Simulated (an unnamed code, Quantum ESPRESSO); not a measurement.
# Gate doping of 2H-WSTe, 1 layer, part 3 of 7

Aim: where the induced charge goes and how the bands change when 2H-WSTe, 1 layer is doped by a gate.

Quantum ESPRESSO 7.5; plane-wave DFT, PBE, PseudoDojo norm-conserving pseudopotentials; geometry by the unnamed code with PAW datasets.

So far. Step 3 (Self-consistent run: neutral sheet, no gate): The run needed 18 iterations to bring the estimated error under 1e-07 Ry.

### 6. Bands along a path: neutral sheet, no gate

The density is frozen and the levels are solved along a path.

Contents of g0.bands.in:

```
&control
  prefix = 'g0.bands'
  outdir = './out'
  pseudo_dir = './pseudo'
  calculation = 'bands'
  tefield = .true.
  dipfield = .true.
/
&system
  ibrav = 0
  nat = 3
  ntyp = 3
  ecutwfc = 68
  ecutrho = 272
  occupations = 'smearing'
  smearing = 'fd'
  degauss = 0.004
  edir = 3
  emaxpos = 0.213561
  eopreg = 0.01
  eamp = 0.0
  nbnd = 24
/
&electrons
  conv_thr = 1e-07
  mixing_beta = 0.4
  electron_maxstep = 120
  mixing_mode = 'local-TF'
/
ATOMIC_SPECIES
  Te  127.6000  Te.dojo-sr-pbe-0.4.1-standard.upf
  W   183.8400  W.dojo-sr-pbe-0.4.1-standard.upf
  S   32.0600  S.dojo-sr-pbe-0.4.1-standard.upf
CELL_PARAMETERS angstrom
  3.36667278969681 0.00000000000000 0.00000000000000
  -1.68333639484840 2.91562416210726 0.00000000000000
  0.00000000000000 0.00000000000000 25.71365019120000
ATOMIC_POSITIONS crystal
  Te  0.333333333333 0.666666666667 0.434353272952
  W   -0.000000000000 -0.000000000000 0.508690661139
  S   0.333333333333 0.666666666667 0.566262548509
K_POINTS crystal_b
4
  0.0000000000 0.0000000000 0.0000000000 14
  0.5000000000 0.0000000000 0.0000000000 14
  0.3333333333 0.3333333333 0.0000000000 14
  0.0000000000 0.0000000000 0.0000000000 1
```

Command:

```
$ cp -r out/g0.save out/g0.bands.save
$ cp out/g0.xml out/g0.bands.xml
$ OMP_NUM_THREADS=1 mpirun -n 4 pw.x -nk 4 -in g0.bands.in > g0.bands.out
```

Log:

```text
[banner, memory and clock lines left out]
Program PWSCF v.7.5 starts

          URL

     Presently no symmetry can be used with electric field

     Atomic positions and unit cell read from directory:
     ./out/g0.bands.save/

     G-vector sticks info

     bravais-lattice index     =            0
     lattice parameter (alat)  =       6.3621  a.u.
     unit-cell volume          =    1703.3064 (a.u.)^3
     number of atoms/cell      =            3
     number of atomic types    =            3
     number of electrons       =        36.00
     number of Kohn-Sham states=           24
     kinetic-energy cutoff     =      68.0000  Ry
     charge density cutoff     =     272.0000  Ry
     Exchange-correlation= PBE
                           (   1   4   3   4   0   0   0)

     celldm(1)=   6.362090  celldm(2)=   0.000000  celldm(3)=   0.000000
     celldm(4)=   0.000000  celldm(5)=   0.000000  celldm(6)=   0.000000

     crystal axes: (cart. coord. in units of alat)
               a(1) = (   1.000000   0.000000   0.000000 )
               a(2) = (  -0.500000   0.866025   0.000000 )
               a(3) = (   0.000000   0.000000   7.637704 )

     reciprocal axes: (cart. coord. in units 2 pi/alat)
               b(1) = (  1.000000  0.577350 -0.000000 )
               b(2) = (  0.000000  1.154701  0.000000 )
               b(3) = (  0.000000 -0.000000  0.130929 )

     PseudoPot. # 1 for Te read from file:
     ./pseudo/Te.dojo-sr-pbe-0.4.1-standard.upf
     Pseudo is Norm-conserving + core correction, Zval = 16.0
     Generated using ONCVPSP code by D. R. Hamann
     Using radial grid of 1294 points,  6 beta functions with:
                l(1) =   0
                l(2) =   0
                l(3) =   1
                l(4) =   1
                l(5) =   2
                l(6) =   2

     PseudoPot. # 2 for W  read from file:
     ./pseudo/W.dojo-sr-pbe-0.4.1-standard.upf
     Pseudo is Norm-conserving + core correction, Zval = 14.0
     Generated using ONCVPSP code by D. R. Hamann
     Using radial grid of 1396 points,  8 beta functions with:
                l(1) =   0
                l(2) =   0
                l(3) =   1
                l(4) =   1
                l(5) =   2
                l(6) =   2
                l(7) =   3
                l(8) =   3

     PseudoPot. # 3 for S  read from file:
     ./pseudo/S.dojo-sr-pbe-0.4.1-standard.upf
     Pseudo is Norm-conserving + core correction, Zval =  6.0
     Generated using ONCVPSP code by D. R. Hamann
     Using radial grid of 1146 points,  6 beta functions with:
                l(1) =   0
                l(2) =   0
                l(3) =   1
                l(4) =   1
                l(5) =   2
                l(6) =   2

     atomic species   valence    mass     pseudopotential
     Te               16.00   127.60000     Te( 1.00)
     W                14.00   183.84000     W ( 1.00)
     S                 6.00    32.06000     S ( 1.00)

     No symmetry found

   Cartesian axes

     site n.     atom                  positions (alat units)
         1        Te     tau(   1) = (  -0.0000000   0.5773503   3.3174617  )
         2        W      tau(   2) = (   0.0000000   0.0000000   3.8852287  )
         3        S      tau(   3) = (  -0.0000000   0.5773503   4.3249457  )

     number of k points=    43  Fermi-Dirac smearing, width (Ry)=  0.0040
                       cart. coord. in units 2pi/alat
        k(    1) = (   0.0000000   0.0000000   0.0000000), wk =   0.0465116
        k(    2) = (   0.0357143   0.0206197   0.0000000), wk =   0.0465116
        k(    3) = (   0.0714286   0.0412393   0.0000000), wk =   0.0465116
        k(    4) = (   0.1071429   0.0618590   0.0000000), wk =   0.0465116
        k(    5) = (   0.1428571   0.0824786   0.0000000), wk =   0.0465116
        k(    6) = (   0.1785714   0.1030983   0.0000000), wk =   0.0465116
        k(    7) = (   0.2142857   0.1237179   0.0000000), wk =   0.0465116
        k(    8) = (   0.2500000   0.1443376   0.0000000), wk =   0.0465116
        k(    9) = (   0.2857143   0.1649572   0.0000000), wk =   0.0465116
        k(   10) = (   0.3214286   0.1855769   0.0000000), wk =   0.0465116
        k(   11) = (   0.3571429   0.2061965   0.0000000), wk =   0.0465116
        k(   12) = (   0.3928571   0.2268162   0.0000000), wk =   0.0465116
        k(   13) = (   0.4285714   0.2474358   0.0000000), wk =   0.0465116
        k(   14) = (   0.4642857   0.2680555   0.0000000), wk =   0.0465116
        k(   15) = (   0.5000000   0.2886751   0.0000000), wk =   0.0465116
        k(   16) = (   0.4880952   0.3092948   0.0000000), wk =   0.0465116
        k(   17) = (   0.4761905   0.3299144   0.0000000), wk =   0.0465116
        k(   18) = (   0.4642857   0.3505341   0.0000000), wk =   0.0465116
        k(   19) = (   0.4523810   0.3711537   0.0000000), wk =   0.0465116
        k(   20) = (   0.4404762   0.3917734   0.0000000), wk =   0.0465116
        k(   21) = (   0.4285714   0.4123930   0.0000000), wk =   0.0465116
        k(   22) = (   0.4166667   0.4330127   0.0000000), wk =   0.0465116
        k(   23) = (   0.4047619   0.4536324   0.0000000), wk =   0.0465116
        k(   24) = (   0.3928571   0.4742520   0.0000000), wk =   0.0465116
        k(   25) = (   0.3809524   0.4948717   0.0000000), wk =   0.0465116
        k(   26) = (   0.3690476   0.5154913   0.0000000), wk =   0.0465116
        k(   27) = (   0.3571429   0.5361110   0.0000000), wk =   0.0465116
        k(   28) = (   0.3452381   0.5567306   0.0000000), wk =   0.0465116
        k(   29) = (   0.3333333   0.5773503   0.0000000), wk =   0.0465116
        k(   30) = (   0.3095238   0.5361110   0.0000000), wk =   0.0465116
        k(   31) = (   0.2857143   0.4948717   0.0000000), wk =   0.0465116
        k(   32) = (   0.2619048   0.4536324   0.0000000), wk =   0.0465116
        k(   33) = (   0.2380952   0.4123930   0.0000000), wk =   0.0465116
        k(   34) = (   0.2142857   0.3711537   0.0000000), wk =   0.0465116
        k(   35) = (   0.1904762   0.3299144   0.0000000), wk =   0.0465116
        k(   36) = (   0.1666667   0.2886751   0.0000000), wk =   0.0465116
        k(   37) = (   0.1428571   0.2474358   0.0000000), wk =   0.0465116
        k(   38) = (   0.1190476   0.2061965   0.0000000), wk =   0.0465116
        k(   39) = (   0.0952381   0.1649572   0.0000000), wk =   0.0465116
        k(   40) = (   0.0714286   0.1237179   0.0000000), wk =   0.0465116
        k(   41) = (   0.0476190   0.0824786   0.0000000), wk =   0.0465116
        k(   42) = (   0.0238095   0.0412393   0.0000000), wk =   0.0465116
        k(   43) = (   0.0000000   0.0000000   0.0000000), wk =   0.0465116

[...]
-75.0678 -39.3766 -39.2899 -39.2474 -37.8479 -37.8148 -37.7800 -37.7792
   -37.7611 -13.4830 -11.8481  -7.3384  -6.0628  -4.9493  -4.1534  -3.0785
    -1.9733  -1.6194   1.1432   1.2448   2.1487   3.1112   3.4998   5.6359

          k = 0.4762 0.3299 0.0000 ( 16096 PWs)   bands (ev):

   -75.0678 -39.3758 -39.2899 -39.2492 -37.8474 -37.8151 -37.7803 -37.7790
   -37.7611 -13.4775 -11.8369  -7.3157  -6.0600  -4.9458  -4.1731  -3.0733
    -2.1815  -1.5208   1.1020   1.3042   2.1661   2.9547   3.6173   5.7417

          k = 0.4643 0.3505 0.0000 ( 16102 PWs)   bands (ev):

   -75.0677 -39.3743 -39.2899 -39.2522 -37.8466 -37.8155 -37.7806 -37.7786
   -37.7611 -13.4686 -11.8185  -7.2781  -6.0563  -4.9403  -4.2030  -3.0662
    -2.4269  -1.4479   1.0595   1.3701   2.1966   2.7917   3.7288   5.8670

          k = 0.4524 0.3712 0.0000 ( 16106 PWs)   bands (ev):

   -75.0676 -39.3722 -39.2898 -39.2562 -37.8456 -37.8161 -37.7809 -37.7783
   -37.7612 -13.4565 -11.7934  -7.2261  -6.0528  -4.9331  -4.2395  -3.0602
    -2.6978  -1.3982   1.0115   1.4382   2.2388   2.6449   3.8277   5.9768

          k = 0.4405 0.3918 0.0000 ( 16104 PWs)   bands (ev):

   -75.0676 -39.3696 -39.2898 -39.2612 -37.8443 -37.8167 -37.7811 -37.7780
   -37.7612 -13.4419 -11.7622  -7.1600  -6.0511  -4.9250  -4.2786  -3.0783
    -2.9637  -1.3662   0.9543   1.5029   2.2738   2.5479   3.9120   6.0756

          k = 0.4286 0.4124 0.0000 ( 16116 PWs)   bands (ev):

   -75.0675 -39.3664 -39.2897 -39.2671 -37.8427 -37.8176 -37.7814 -37.7777
   -37.7612 -13.4252 -11.7259  -7.0808  -6.0528  -4.9170  -4.3166  -3.3107
    -3.0261  -1.3457   0.8865   1.5580   2.2525   2.5598   3.9801   6.1681

          k = 0.4167 0.4330 0.0000 ( 16102 PWs)   bands (ev):

   -75.0674 -39.3628 -39.2897 -39.2737 -37.8410 -37.8185 -37.7816 -37.7774
   -37.7613 -13.4071 -11.6855  -6.9893  -6.0595  -4.9111  -4.3512  -3.6056
    -3.0276  -1.3312   0.8089   1.5963   2.1982   2.6642   4.0301   6.2243

          k = 0.4048 0.4536 0.0000 ( 16114 PWs)   bands (ev):

   -75.0673 -39.3586 -39.2897 -39.2807 -37.8393 -37.8195 -37.7819 -37.7771
   -37.7613 -13.3885 -11.6425  -6.8870  -6.0719  -4.9116  -4.3825  -3.8879
    -3.0300  -1.3177   0.7245   1.6111   2.1647   2.8106   4.0605   6.1421

          k = 0.3929 0.4743 0.0000 ( 16136 PWs)   bands (ev):

   -75.0672 -39.3541 -39.2905 -39.2874 -37.8375 -37.8206 -37.7821 -37.7768
   -37.7613 -13.3702 -11.5987  -6.7759  -6.0902  -4.9286  -4.4164  -4.1306
    -3.0367  -1.3013   0.6371   1.6019   2.1669   2.9785   4.0692   5.9120

          k = 0.3810 0.4949 0.0000 ( 16126 PWs)   bands (ev):

   -75.0671 -39.3492 -39.2964 -39.2890 -37.8357 -37.8217 -37.7822 -37.7766
   -37.7613 -13.3532 -11.5563  -6.6590  -6.1138  -4.9817  -4.4714  -4.2874
    -3.0480  -1.2800   0.5512   1.5777   2.1985   3.1571   4.0544   5.6509

          k = 0.3690 0.5155 0.0000 ( 16110 PWs)   bands (ev):

   -75.0670 -39.3439 -39.3039 -39.2891 -37.8340 -37.8228 -37.7823 -37.7764
   -37.7613 -13.3382 -11.5179  -6.5409  -6.1418  -5.0866  -4.5380  -4.3443
    -3.0625  -1.2542   0.4722   1.5504   2.2456   3.3370   4.0145   5.4119

          k = 0.3571 0.5361 0.0000 ( 16118 PWs)   bands (ev):

   -75.0670 -39.3384 -39.3112 -39.2891 -37.8325 -37.8239 -37.7824 -37.7762
   -37.7613 -13.3264 -11.4865  -6.4292  -6.1743  -5.2170  -4.5727  -4.3601
    -3.0777  -1.2273   0.4064   1.5285   2.2945   3.5077   3.9499   5.2202

          k = 0.3452 0.5567 0.0000 ( 16120 PWs)   bands (ev):

   -75.0669 -39.3331 -39.3178 -39.2891 -37.8314 -37.8246 -37.7825 -37.7762
   -37.7613 -13.3187 -11.4652  -6.3339  -6.2136  -5.3214  -4.5829  -4.3640
    -3.0898  -1.2055   0.3616   1.5157   2.3326   3.6560   3.8656   5.0951

          k = 0.3333 0.5774 0.0000 ( 16098 PWs)   bands (ev):

   -75.0669 -39.3298 -39.3214 -39.2891 -37.8310 -37.8249 -37.7825 -37.7761
   -37.7613 -13.3160 -11.4573  -6.2640  -6.2640  -5.3606  -4.5841  -4.3644
    -3.0947  -1.1967   0.3453   1.5119   2.3476   3.7607   3.7811   5.0517

          k = 0.3095 0.5361 0.0000 ( 16116 PWs)   bands (ev):

   -75.0670 -39.3373 -39.3121 -39.2891 -37.8323 -37.8242 -37.7824 -37.7762
   -37.7614 -13.3286 -11.4941  -6.3877  -6.1801  -5.2264  -4.5881  -4.3658
    -3.0700  -1.2379   0.4108   1.5172   2.2821   3.5860   3.9107   5.2087

          k = 0.2857 0.4949 0.0000 ( 16154 PWs)   bands (ev):

   -75.0672 -39.3438 -39.2995 -39.2890 -37.8346 -37.8232 -37.7823 -37.7766
   -37.7617 -13.3698 -11.6124  -6.4652  -6.0861  -4.9717  -4.5829  -4.3660
    -2.9949  -1.3429   0.5596   1.4946   2.1477   3.3966   4.0692   5.5749

          k = 0.2619 0.4536 0.0000 ( 16126 PWs)   bands (ev):

   -75.0676 -39.3458 -39.2911 -39.2844 -37.8369 -37.8229 -37.7820 -37.7771
   -37.7624 -13.4434 -11.8087  -6.4416  -5.9262  -4.8944  -4.4248  -4.3178
    -2.8878  -1.4546   0.6569   1.4234   2.0666   3.2150   4.3256   6.0215

          k = 0.2381 0.4124 0.0000 ( 16124 PWs)   bands (ev):

   -75.0681 -39.3427 -39.2907 -39.2723 -37.8391 -37.8235 -37.7818 -37.7778
   -37.7637 -13.5509 -12.0605  -6.3240  -5.6823  -5.0087  -4.3649  -3.9852
    -2.7804  -1.5229   0.5972   1.3720   2.0245   3.1011   4.6690   5.6514

          k = 0.2143 0.3712 0.0000 ( 16096 PWs)   bands (ev):

   -75.0688 -39.3346 -39.2909 -39.2601 -37.8410 -37.8248 -37.7815 -37.7786
   -37.7656 -13.6920 -12.3371  -6.1419  -5.3894  -5.1493  -4.3234  -3.5849
    -2.7019  -1.5292   0.4649   1.3179   1.9668   3.0614   5.0792   5.1868

          k = 0.1905 0.3299 0.0000 ( 16114 PWs)   bands (ev):

   -75.0696 -39.3224 -39.2909 -39.2485 -37.8426 -37.8270 -37.7813 -37.7793
   -37.7681 -13.8633 -12.6100  -5.9305  -5.4512  -4.8869  -4.2536  -3.2025
    -2.6623  -1.4895   0.3880   1.2490   1.8863   3.0342   4.7450   5.5343

          k = 0.1667 0.2887 0.0000 ( 16117 PWs)   bands (ev):

   -75.0705 -39.3084 -39.2891 -39.2380 -37.8440 -37.8297 -37.7812 -37.7800
   -37.7711 -14.0577 -12.8596  -5.8384  -5.5294  -4.4431  -4.1479  -2.9123
    -2.6096  -1.4329   0.4238   1.2264   1.7888   2.9677   4.3440   5.7248

          k = 0.1429 0.2474 0.0000 ( 16149 PWs)   bands (ev):

   -75.0714 -39.2999 -39.2793 -39.2286 -37.8450 -37.8328 -37.7812 -37.7806
   -37.7743 -14.2633 -13.0758  -6.0406  -5.3066  -4.0612  -3.9581  -2.8252
    -2.4276  -1.3627   0.5715   1.3046   1.6883   2.8511   3.9775   5.4171

          k = 0.1190 0.2062 0.0000 ( 16183 PWs)   bands (ev):

   -75.0723 -39.2984 -39.2617 -39.2206 -37.8457 -37.8361 -37.7814 -37.7809
   -37.7774 -14.4656 -13.2561  -6.2836  -5.0211  -3.9073  -3.6395  -2.7549
    -2.2477  -1.2562   0.8125   1.4833   1.6076   2.7020   3.6506   5.1231

          k = 0.0952 0.1650 0.0000 ( 16193 PWs)   bands (ev):

   -75.0732 -39.2986 -39.2431 -39.2139 -37.8462 -37.8394 -37.7822 -37.7811
   -37.7798 -14.6502 -13.4015  -6.5079  -4.7255  -3.8087  -3.4862  -2.5494
    -2.1322  -1.1194   1.1454   1.5550   1.7107   2.5607   3.3710   4.8559

          k = 0.0714 0.1237 0.0000 ( 16205 PWs)   bands (ev):

   -75.0739 -39.2991 -39.2263 -39.2086 -37.8465 -37.8423 -37.7838 -37.7812
   -37.7808 -14.8051 -13.5135  -6.6959  -4.4363  -3.7769  -3.4498  -2.2814
    -2.0427  -0.9950   1.5479   1.5703   1.8631   2.5005   3.1445   4.6014

          k = 0.0476 0.0825 0.0000 ( 16185 PWs)   bands (ev):

   -75.0744 -39.2996 -39.2131 -39.2048 -37.8466 -37.8447 -37.7854 -37.7812
   -37.7811 -14.9216 -13.5931  -6.8369  -4.1690  -3.7940  -3.4671  -2.0555
    -1.9549  -0.9135   1.6236   1.7911   2.0838   2.5593   2.9713   4.3408

          k = 0.0238 0.0412 0.0000 ( 16215 PWs)   bands (ev):

   -75.0748 -39.2999 -39.2047 -39.2026 -37.8467 -37.8462 -37.7865 -37.7813
   -37.7813 -14.9937 -13.6409  -6.9241  -3.9451  -3.8198  -3.5316  -1.9091
    -1.8846  -0.8762   1.6984   1.7568   2.4653   2.6418   2.8441   4.1191

          k = 0.0000 0.0000 0.0000 ( 16201 PWs)   bands (ev):

   -75.0749 -39.3000 -39.2018 -39.2018 -37.8467 -37.8467 -37.7868 -37.7813
   -37.7813 -15.0181 -13.6568  -6.9537  -3.8307  -3.8307  -3.5915  -1.8578
    -1.8578  -0.8671   1.7336   1.7336   2.6747   2.6747   2.7509   4.0297

     XML data file, pseudopotentials, collected wavefunctions

[key lines of the parts left out:]
Dipole field         -0.0011 Ry au,
```

Hardware: 4 MPI ranks of Arm Neoverse V1, shared host.

Numbers from this step:

| Property | Result |
| --- | --- |
| valence top, on the run's zero | -0.8671 eV |
| conduction bottom, on the run's zero | 0.3453 eV |

Band numbers count within the set of bands kept for display. Electronic bands along the path, in eV, zero at the highest filled level of the SCF mesh; v1 is the highest filled band, c1 the lowest empty one:

```tsv
point	v4	v3	v2	v1	c1	c2	c3	c4
Γ	-2.72	-0.99	-0.99	0.00	2.60	2.60	3.54	3.54
M	-3.28	-2.21	-0.98	-0.84	2.04	2.07	3.01	4.07
K	-3.72	-3.50	-2.23	-0.33	1.21	2.38	3.21	4.63
Γ	-2.72	-0.99	-0.99	0.00	2.60	2.60	3.54	3.54
```

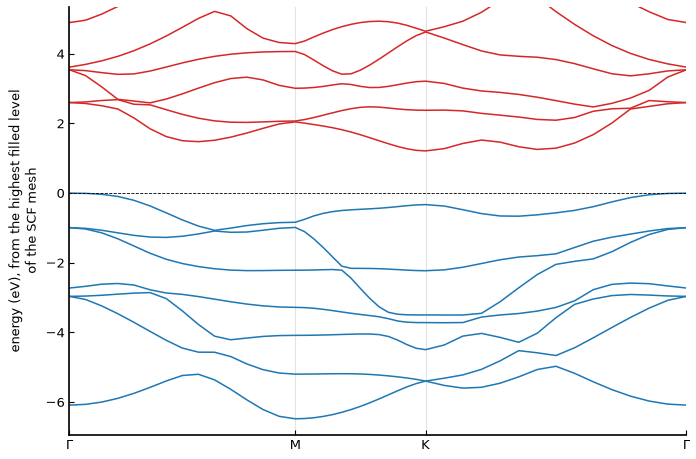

Electronic bands along the path; lines of filled and empty bands in two colours.

Along this path the valence top lies at Γ and the conduction bottom at K.

(Part 3 of 7 ends here.)

[Logs are printed without paths, hosts, clocks, repeated set-up lines and the standing remarks that a program may print on its own settings, such as how far it seeks lower states.]

[Hosts, paths, dates, database ids (printed as entryN), source tags and the programs' standing remarks are cut or masked in the printed files.]

[Maps of the electrostatic potential energy from the unnamed code leave out the sawtooth potential of an applied field or a dipole correction, so their vacuum need not be flat; planar profiles and work functions include it.]
